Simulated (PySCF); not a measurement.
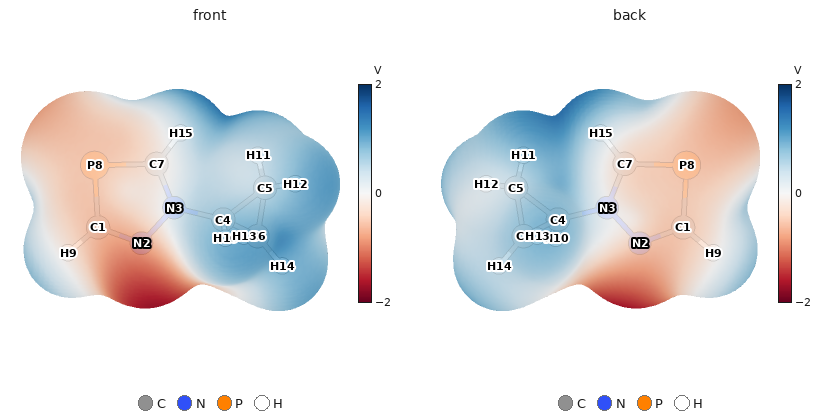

Figure. C5H7N2P (SMILES c1nn(C2CC2)cp1). The electrostatic potential painted on the density surface at 0.002 e/bohr³, seen from the front and from behind; red is negative and blue positive.

Geometry: GFN2-xTB.

Level of theory: CAM-B3LYP/pcSseg-1, SCF density, gas phase, non-relativistic (PySCF 2.14.0).

```xyz
15

C     2.7095    0.3810   -0.4450
N     1.6386    0.8296    0.1512
N     0.6737   -0.0719    0.1133
C    -0.5662    0.2802    0.7218
C    -1.8307   -0.4556    0.4137
C    -1.6366    0.9337   -0.1105
C     0.9782   -1.2272   -0.5047
P     2.5889   -1.2406   -1.1137
H     3.5765    1.0159   -0.4866
H    -0.4166    0.6579    1.7269
H    -1.8044   -1.2685   -0.2944
H    -2.5241   -0.6137    1.2252
H    -1.4434    1.0505   -1.1657
H    -2.1957    1.7457    0.3259
H     0.2523   -2.0171   -0.5572
```

Which sites attract a positive test charge, and which a negative one?

A positive charge is drawn to the negative regions and a negative charge to the positive ones. The most negative region (about −1.6 V) lies over N2, the most positive (about +1.4 V) over H11 and H15. N2 is a likely acceptor of a hydrogen bond.

How polar is the molecule by this calculation?

Its dipole moment is 3.01 D.

Run time: the CAM-B3LYP/pcSseg-1 NMR shielding run behind this (15 atoms in its input) took 38 s of wall time on one thread of Arm Neoverse V2, with a peak memory of 0.9 GiB. The host was shared with other jobs, which can slow a run.
